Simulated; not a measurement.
## Geometry relaxation, with input and output: Ta

Ta (P6/mmm, 1 atom in the cell), computed with DFT, PBEsol, PAW with the program's default frozen-core files, scalar-relativistic, no spin polarisation.

The structure was built on a prototype by a generator; it need not be a known phase. Its volume is 0.84 times that of the source entry. It belongs to a series of runs on one base structure; here: simple_hexagonal relaxed under pressure, PAW files.

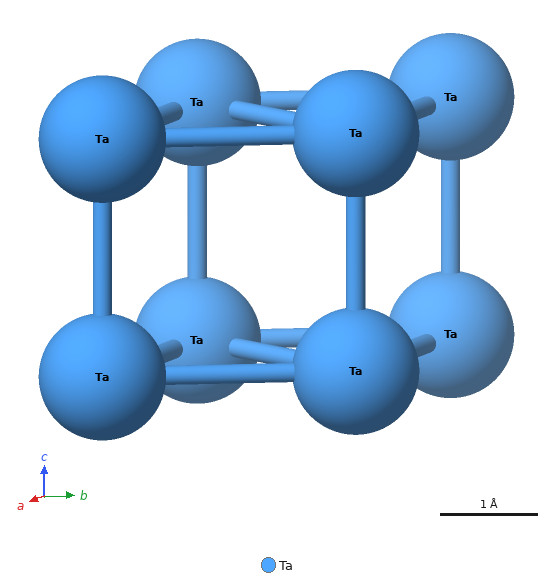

**Figure 1.** The starting structure (ball-and-stick view of the cell of the calculation, seen slightly off an axis). An atom can appear more than once, as a periodic image.

Input file
```yaml
crystal:
  lattice:
    - [2.65849397, 0.0, 0.0]
    - [-1.329246985, 2.3023233138, 0.0]
    - [0.0, 0.0, 2.4989843318]
  atoms:
    - { symbol: Ta, position: [0.0, 0.0, 0.0] }
kpoints:
  mp_grid: { grid: [17, 17, 15] }
scf:
  occupations: { method: fermi_dirac, width: 0.08 }
hamiltonian:
  xc: pbesol
  pseudopotentials: { kind: paw }
output:
  forces: true
  stress: true
  eigenvalues: true
relax:
  f_tol: 0.005
  max_steps: 40
  cell: { p_target: 58.0, stress_tol: 0.03 }
```

Run on 1 thread of Arm Neoverse V2, 24 GiB of memory available, shared host.

Launched with:
```bash
dft run input.yaml --threads 1 --pin off --max-ram 3584MiB --backend cpu --events-out ev --progress --plain --runs-dir out
```

Output
```
Engine: dft, aarch64-unknown-linux-gnu
Pseudopotentials: kind: paw
Pseudopotential: Ta, paw, valence charge 13, recommended cutoff 420 eV (normal), Ta.paw
Functional definition: PBEsol
  exchange = pbesol_x
  correlation = pbesol_c
Crystal: 1 atoms, lattice volume = 15.296 Å³
Basis set: ecut = 420 eV, 315 PW (Γ), exchange–correlation on 36×36×36 points (8 copies of the dense FFT grid, shifted against one another)
Bands: 11, of which v1, the nominal top of the filled ones, is band 7 counted from 1 (6 counted from 0)
Symmetry: 24 space group operations
Space group: P6/mmm (ITA 191), of the structure as read, at distance tolerance 2.5e-5 Å
k-points: 264 of 4335
Non-local potential: Ta, projectors of the file, l = 0: 3, l = 1: 2, l = 2: 2, l = 3: 1
PAW form: soft (Blöchl's): semilocal exchange-correlation on the pseudo side does not see the compensation charge
PAW frozen core: Ta, regenerated for the run's functional, and the local potential with it (the file was generated under x = pbe(κ = 0.804, μ = 0.2195149727645171), c = pbe(β = 0.06672455060314922))
PAW one-centre angular grid: Ta, 590 points (default); XC on 64 Gauss nodes
Initial density: superposition of atomic densities (neutral atoms: chi_scale 0, normalization atom), corrected by the library's trained network
Initial wavefunctions: pseudopotential atomic-orbital guess
Functional: x = pbesol(κ = 0.804, μ = 0.12345679012345678), c = pbesol(β = 0.046)
SCF iter   1: F=—  HF=-9805.232955 eV  |F-HF|=—  |Δ(HF+E_count)|=         —  Δρ=2.49e-2  dr2=5.94e-2  ethr=1.77e-3  ⟨swp⟩=5.5  Hψ=16865  notcnv=0
preconditioner: auto → none  [metal: Δε(μ)=0.021 eV  Ē_g=9.632 eV  σ=0.080 eV  W_gap=0.06  n_scr=2 (ndim 8)  ℏωp=21.2 eV  f_vac=0.000  D(μ)=0.95/eV (n_scr^D=8)  sad-step TF]
SCF iter   2: F=—  HF=-9805.218500 eV  |F-HF|=—  |Δ(HF+E_count)|=   1.45e-2  Δρ=1.37e-2  dr2=1.86e-2  ethr=4.57e-4  ⟨swp⟩=1.1  Hψ=5030  notcnv=0
SCF iter   3: F=—  HF=-9805.212108 eV  |F-HF|=—  |Δ(HF+E_count)|=   6.39e-3  Δρ=8.23e-4  dr2=9.38e-5  ethr=1.43e-4  ⟨swp⟩=2.2  Hψ=3884  notcnv=0
SCF iter   4: F=—  HF=-9805.212084 eV  |F-HF|=—  |Δ(HF+E_count)|=   2.46e-5  Δρ=2.34e-4  dr2=4.72e-6  ethr=7.22e-7  ⟨swp⟩=2.4  Hψ=4537  notcnv=0
SCF iter   5: F=—  HF=-9805.212083 eV  |F-HF|=—  |Δ(HF+E_count)|=   8.78e-7  Δρ=4.54e-5  dr2=1.49e-7  ethr=3.63e-8  ⟨swp⟩=2.4  Hψ=4090  notcnv=0
SCF iter   6: F=-9805.212083 eV  HF=-9805.212083 eV  |F-HF|=1.64e-11  |Δ(HF+E_count)|=   3.57e-8  Δρ=5.14e-6  dr2=1.48e-9  ethr=7.69e-10  ⟨swp⟩=5.1  Hψ=12971  notcnv=0
SCF 1 converged in 6 iterations: F = -9805.212083 eV  dr2 = 1.48e-9
  greatest PAW one-centre occupation: 1.000 electrons in one spin orbital (limit 2), on the Ta atom at site 0 (counted from 0), in its partial waves of l = 0
relax step   1: F+E_penalty+E_count = -9805.21208285 eV  Δ(F+E_penalty+E_count) = +0.000e0 eV  max|allowed force component| = 0.000e0 eV/Å  Δτ_max = 0.0000 Å  P = +57.241 GPa  Ω = 15.296 Å³  (6 SCF iters, dr2 threshold 1.00e-7 eV, accepted)
Crystal: 1 atoms, lattice volume = 15.177 Å³
Initial density: handed on by an earlier stage of this run
Initial wavefunctions: those handed on with the density
iter 1 solved again at ethr=9.00e-6 eV; its pass at ethr=3.10e-3 eV (dr2=1.17e-3 eV) is discarded
SCF iter   1: F=—  HF=-9805.169418 eV  |F-HF|=—  |Δ(HF+E_count)|=         —  Δρ=2.69e-3  dr2=1.26e-3  ethr=9.00e-6  ⟨swp⟩=1.6  Hψ=20457  notcnv=0
preconditioner: auto → none  [metal: Δε(μ)=0.010 eV  Ē_g=9.734 eV  σ=0.080 eV  W_gap=0.03  n_scr=2 (ndim 8)  ℏωp=21.3 eV  f_vac=0.000  D(μ)=0.83/eV (n_scr^D=8)]
SCF iter   2: F=—  HF=-9805.168951 eV  |F-HF|=—  |Δ(HF+E_count)|=   4.67e-4  Δρ=6.55e-4  dr2=3.36e-5  ethr=9.00e-6  ⟨swp⟩=2.2  Hψ=4024  notcnv=0
SCF iter   3: F=—  HF=-9805.168952 eV  |F-HF|=—  |Δ(HF+E_count)|=   1.10e-6  Δρ=2.23e-4  dr2=2.20e-6  ethr=2.58e-7  ⟨swp⟩=1.8  Hψ=3499  notcnv=0
SCF iter   4: F=-9805.168953 eV  HF=-9805.168953 eV  |F-HF|=3.30e-9  |Δ(HF+E_count)|=   5.89e-7  Δρ=1.17e-5  dr2=6.72e-9  ethr=7.69e-10  ⟨swp⟩=4.1  Hψ=12474  notcnv=0
the search or the solves at the SCF's close seem to have found levels that the self-consistency loop had missed (the run counts 1). By its estimate they hold under 1e-12 electrons; where the run keeps them, the occupations were computed again with them
SCF 2 converged in 4 iterations: F = -9805.168953 eV  dr2 = 6.72e-9
relax step   2: F+E_penalty+E_count = -9805.16895251 eV  Δ(F+E_penalty+E_count) = +4.313e-2 eV  max|allowed force component| = 0.000e0 eV/Å  Δτ_max = 0.0000 Å  P = +60.232 GPa  Ω = 15.177 Å³  energy of the carried Pulay correction = +5.599e-5 eV  (4 SCF iters, dr2 threshold 1.00e-7 eV, rejected (line search))
Crystal: 1 atoms, lattice volume = 15.271 Å³
iter 1 solved again at ethr=2.29e-6 eV; its pass at ethr=3.10e-3 eV (dr2=2.97e-4 eV) is discarded
SCF iter   1: F=—  HF=-9805.204747 eV  |F-HF|=—  |Δ(HF+E_count)|=         —  Δρ=1.57e-3  dr2=4.36e-4  ethr=2.29e-6  ⟨swp⟩=2.0  Hψ=20255  notcnv=0
eigensolver tolerance schedule calibrated: the retry pair's looser diagonalisation under-reported the residual by θ = 0.32 (0.10/decade); ethr = c·dr2/N_el runs at the constant in force after the calibration composes with the one it found (an armed cap, an earlier calibration), c = 9.7e-2
preconditioner: auto → none  [metal: Δε(μ)=0.010 eV  Ē_g=9.675 eV  σ=0.080 eV  W_gap=0.03  n_scr=2 (ndim 8)  ℏωp=21.2 eV  f_vac=0.000  D(μ)=0.87/eV (n_scr^D=8)]
SCF iter   2: F=—  HF=-9805.204589 eV  |F-HF|=—  |Δ(HF+E_count)|=   1.58e-4  Δρ=3.75e-4  dr2=1.16e-5  ethr=2.29e-6  ⟨swp⟩=2.4  Hψ=4053  notcnv=0
SCF iter   3: F=—  HF=-9805.204593 eV  |F-HF|=—  |Δ(HF+E_count)|=   3.90e-6  Δρ=1.26e-4  dr2=7.49e-7  ethr=8.67e-8  ⟨swp⟩=1.9  Hψ=3355  notcnv=0
SCF iter   4: F=—  HF=-9805.204594 eV  |F-HF|=—  |Δ(HF+E_count)|=   9.46e-7  Δρ=1.00e-5  dr2=6.08e-9  ethr=5.59e-9  ⟨swp⟩=1.8  Hψ=3770  notcnv=0
SCF iter   5: F=—  HF=-9805.204594 eV  |F-HF|=—  |Δ(HF+E_count)|=   2.39e-9  Δρ=1.51e-6  dr2=1.76e-10  ethr=4.54e-11  ⟨swp⟩=2.6  Hψ=4604  notcnv=0
SCF iter   6: F=—  HF=-9805.204594 eV  |F-HF|=—  |Δ(HF+E_count)|=  3.64e-12  Δρ=2.66e-7  dr2=4.34e-12  ethr=1.31e-12  ⟨swp⟩=2.3  Hψ=3892  notcnv=0
SCF iter   7: F=-9805.204594 eV  HF=-9805.204594 eV  |F-HF|=5.46e-12  |Δ(HF+E_count)|=  1.82e-12  Δρ=1.64e-8  dr2=2.72e-14  ethr=1.00e-12  ⟨swp⟩=5.0  Hψ=9746  notcnv=0
the search or the solves at the SCF's close seem to have found levels that the self-consistency loop had missed (the run counts 1). By its estimate they hold under 1e-12 electrons; where the run keeps them, the occupations were computed again with them
SCF 3 converged in 7 iterations: F = -9805.204594 eV  dr2 = 2.72e-14
relax step   3: F+E_penalty+E_count = -9805.20459380 eV  Δ(F+E_penalty+E_count) = +7.489e-3 eV  max|allowed force component| = 0.000e0 eV/Å  Δτ_max = 0.0000 Å  P = +57.849 GPa  Ω = 15.271 Å³  energy of the carried Pulay correction = +1.083e-5 eV  (7 SCF iters, accepted)
Crystal: 1 atoms, lattice volume = 15.265 Å³
iter 1 solved again at ethr=4.72e-8 eV; its pass at ethr=3.10e-3 eV (dr2=6.13e-6 eV) is discarded
SCF iter   1: F=—  HF=-9805.202352 eV  |F-HF|=—  |Δ(HF+E_count)|=         —  Δρ=2.36e-4  dr2=9.62e-6  ethr=4.72e-8  ⟨swp⟩=2.0  Hψ=19544  notcnv=0
preconditioner: auto → none  [metal: Δε(μ)=0.009 eV  Ē_g=9.679 eV  σ=0.080 eV  W_gap=0.03  n_scr=2 (ndim 8)  ℏωp=21.3 eV  f_vac=0.000  D(μ)=0.85/eV (n_scr^D=8)]
SCF iter   2: F=—  HF=-9805.202355 eV  |F-HF|=—  |Δ(HF+E_count)|=   2.21e-6  Δρ=5.82e-5  dr2=2.53e-7  ethr=4.72e-8  ⟨swp⟩=2.4  Hψ=4024  notcnv=0
SCF iter   3: F=-9805.202355 eV  HF=-9805.202355 eV  |F-HF|=2.53e-9  |Δ(HF+E_count)|=   4.96e-8  Δρ=2.02e-5  dr2=1.79e-8  ethr=7.69e-10  ⟨swp⟩=4.8  Hψ=11112  notcnv=0
SCF 4 converged in 3 iterations: F = -9805.202355 eV  dr2 = 1.79e-8
relax step   4: F+E_penalty+E_count = -9805.20235453 eV  Δ(F+E_penalty+E_count) = +2.239e-3 eV  max|allowed force component| = 0.000e0 eV/Å  Δτ_max = 0.0000 Å  P = +58.011 GPa  Ω = 15.265 Å³  energy of the carried Pulay correction = +1.370e-5 eV  (3 SCF iters, dr2 threshold 1.00e-7 eV, accepted)
Initial wavefunctions: pseudopotential atomic-orbital guess (no wavefunctions were taken with the density)
iter 1 solved again at ethr=2.25e-8 eV; its pass at ethr=3.10e-3 eV (dr2=2.92e-6 eV) is discarded
SCF iter   1: F=—  HF=-9805.202338 eV  |F-HF|=—  |Δ(HF+E_count)|=         —  Δρ=2.53e-5  dr2=2.30e-8  ethr=2.25e-8  ⟨swp⟩=3.1  Hψ=25108  notcnv=0
preconditioner: auto → none  [metal: Δε(μ)=0.009 eV  Ē_g=9.679 eV  σ=0.080 eV  W_gap=0.03  n_scr=2 (ndim 8)  ℏωp=21.3 eV  f_vac=0.000  D(μ)=0.86/eV (n_scr^D=8)]
SCF iter   2: F=—  HF=-9805.202344 eV  |F-HF|=—  |Δ(HF+E_count)|=   5.70e-6  Δρ=1.23e-5  dr2=5.11e-9  ethr=1.77e-10  ⟨swp⟩=1.7  Hψ=3227  notcnv=0
SCF iter   3: F=—  HF=-9805.202344 eV  |F-HF|=—  |Δ(HF+E_count)|=   1.54e-9  Δρ=5.24e-7  dr2=1.46e-11  ethr=3.93e-11  ⟨swp⟩=1.4  Hψ=3166  notcnv=0
SCF iter   4: F=-9805.202344 eV  HF=-9805.202344 eV  |F-HF|=1.82e-12  |Δ(HF+E_count)|=  1.82e-12  Δρ=9.48e-8  dr2=7.19e-13  ethr=1.00e-12  ⟨swp⟩=6.3  Hψ=12217  notcnv=0
SCF 5 converged in 4 iterations: F = -9805.202344 eV  dr2 = 7.19e-13
relax step   5: F+E_penalty+E_count = -9805.20234408 eV  Δ(F+E_penalty+E_count) = +1.045e-5 eV  max|allowed force component| = 0.000e0 eV/Å  Δτ_max = 0.0000 Å  P = +58.010 GPa  Ω = 15.265 Å³  stress off target by 1.21e-2 GPa  SCF on the basis re-selected at this cell (its energy is not comparable with the rows above)  (4 SCF iters)
```

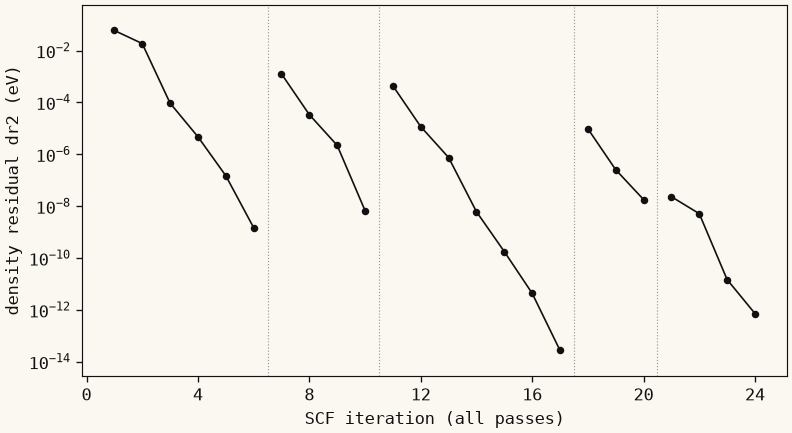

**Figure 2.** Convergence of the self-consistent field: density residual dr2 against the SCF iteration. The dotted lines part the SCF passes of the relaxation: geometry steps, rejected trials and re-solves on a re-selected basis. The 5 passes take 3 to 7 iterations each, 24 in all.

```
basis re-selected at this cell: Δ(F+E_penalty+E_count) = +1.045e-5 eV, ΔP = -0.001 GPa vs the last step (what re-selecting the basis moved, of the pressure what is left beyond the Pulay correction that the steps carried, after the strain that the cell walked since its last selection, with what the two solves' SCF thresholds leave and, on support functions, any second-order correction that the steps lacked; it is no measure of the basis error at this ecutwfc). This SCF's stress stands 1.21e-2 GPa from its target on what of the cell is left free (relax.cell.stress_tol is 3.00e-2 GPa) and its largest allowed force component is 0.00e0 eV/Å (relax.f_tol is 5.00e-3 eV/Å): within both
SCF converged after 4 iterations
Free energy (F): -9805.202344 eV
Harris-Foulkes:  -9805.202344 eV  (|F-HF|=1.82e-12)
Internal energy: -9805.184484 eV  (E = F + TS)
E sigma→0 (E₀):  -9805.193414 eV
Entropy (-TS):   -0.017860 eV (-17.860 meV/atom)
Fermi energy:    22.827328 eV
--- Per-component energies (eV) ---
  E_band       = -56.449334
  E_kinetic    = 375.150270
  E_local      = -481.175894  (includes V_loc(G=0)·N_el)
  E_nonlocal   = 21.168884
  E_hartree    = 176.533502
  E_xc         = -219.688370
  E_vxc        = -207.338283  (∫ρ·V_xc dr)
  E_paw        = -8274.374106  (= ΣΔE_a)
  E_vpaw       = -117.321477  (= ΣTr[D̂ρ^β])
  E_aug_tail   = 0.000144  (compensation charges beyond the density's cutoff)
  E_ewald      = -1403.012560
  E_core_change = 0.213646  (= ΣΔE_core)
  E_smearing   = -0.017860  (= −TS)
  E_closure    = 0.000000  (closes the sum)
  Σ components = -9805.202344   (vs F -9805.202344, Δ=0.00e0)
--- Forces (eV/Å), atoms counted from 1 ---
  atom   1  Ta    -0.00000000     0.00000000     0.00000000
  max |Σ_I F_I| component: 2.05e-32 eV/Å
--- Stress (GPa, compression-positive) ---
       58.008298       0.000000       0.000000
        0.000000      58.008298       0.000000
        0.000000       0.000000      58.012081
  P = ⅓ Tr σ = 58.0096 GPa (580.096 kbar)
--- Band table (eV; the first three rows and the last of 264) ---
  k-point 0: bands = ["-44.6113", "-10.1077", "-10.0804", "-10.0804", "13.9020", "18.5681", "23.0175", "23.0175", "30.8817", "30.8817", "35.6782"]
  k-point 1: bands = ["-44.6008", "-10.2358", "-10.0704", "-10.0704", "14.0812", "18.7883", "23.0640", "23.0640", "30.5440", "30.5440", "35.7687"]
  k-point 2: bands = ["-44.5710", "-10.5874", "-10.0419", "-10.0419", "14.5659", "19.4365", "23.1982", "23.1982", "29.6920", "29.6920", "36.0378"]
  k-point 263: bands = ["-44.0788", "-12.1059", "-11.5384", "-11.2692", "18.2906", "19.2021", "23.3212", "24.6413", "31.8070", "34.7339", "40.3504"]
--- Relaxed structure (4 steps of the walk, 3 accepted, 1 SCFs on fresh bases) ---
  F+E_penalty+E_count = -9805.20234408 eV   max|allowed force component| = 0.000e0 eV/Å   (the final SCF, on the basis selected at the relaxed cell)
  cell:  # Å, volume = 15.2650 Å³
    - [2.6503701357636733, 0.0, 0.0]
    - [-1.3251850678818367, 2.2952878670029526, 0.0]
    - [0.0, 0.0, 2.5093004568436856]
  atoms:
    - { symbol: Ta, position: [0.0, 0.0, 0.0] }
```

Trajectory as extended XYZ (Å, eV, eV/Å), 5 frames, from step=1 to step=5
```
1
Lattice="2.6585 0.0000 0.0000 -1.3292 2.3023 0.0000 0.0000 0.0000 2.4990" Properties=species:S:1:pos:R:3:forces:R:3 step=1 energy=-9805.21208 pressure_GPa=57.24
Ta    0.0000    0.0000    0.0000    0.0000   0.0000   0.0000
1
Lattice="2.6397 0.0000 0.0000 -1.3199 2.2861 0.0000 0.0000 0.0000 2.5150" Properties=species:S:1:pos:R:3:forces:R:3 step=2 energy=-9805.16895 pressure_GPa=60.23 accepted=F
Ta    0.0000    0.0000    0.0000    0.0000   0.0000   0.0000
1
Lattice="2.6518 0.0000 0.0000 -1.3259 2.2965 0.0000 0.0000 0.0000 2.5076" Properties=species:S:1:pos:R:3:forces:R:3 step=3 energy=-9805.20459 pressure_GPa=57.85
Ta    0.0000    0.0000    0.0000    0.0000   0.0000   0.0000
1
Lattice="2.6504 0.0000 0.0000 -1.3252 2.2953 0.0000 0.0000 0.0000 2.5093" Properties=species:S:1:pos:R:3:forces:R:3 step=4 energy=-9805.20235 pressure_GPa=58.01
Ta    0.0000    0.0000    0.0000    0.0000   0.0000   0.0000
1
Lattice="2.6504 0.0000 0.0000 -1.3252 2.2953 0.0000 0.0000 0.0000 2.5093" Properties=species:S:1:pos:R:3:forces:R:3 step=5 energy=-9805.20234 pressure_GPa=58.01
Ta    0.0000    0.0000    0.0000    0.0000   0.0000   0.0000
```

Summary

| quantity | value |
| --- | --- |
| outcome | converged |
| space group (tolerance 0.01 Å) | P6/mmm (191) |
| electrons treated | 13 |
| free energy | −9805.2023 eV |
| Fermi energy | 22.827 eV |
| pressure | 58.01 GPa |
| final volume | 15.26 Å³ |
| largest force (length of the vector) at the end | under 0.001 eV/Å |
| final cell | a = 2.650 Å, b = 2.650 Å, c = 2.509 Å, α = 90.00°, β = 90.00°, γ = 120.00° |
| wall time | 13 s |
| peak memory | 0.23 GiB |

Remarks

Spin–orbit coupling is left out, which matters for Ta. The cell was relaxed to the target pressure of the input; what is minimised is then the enthalpy E + pV.
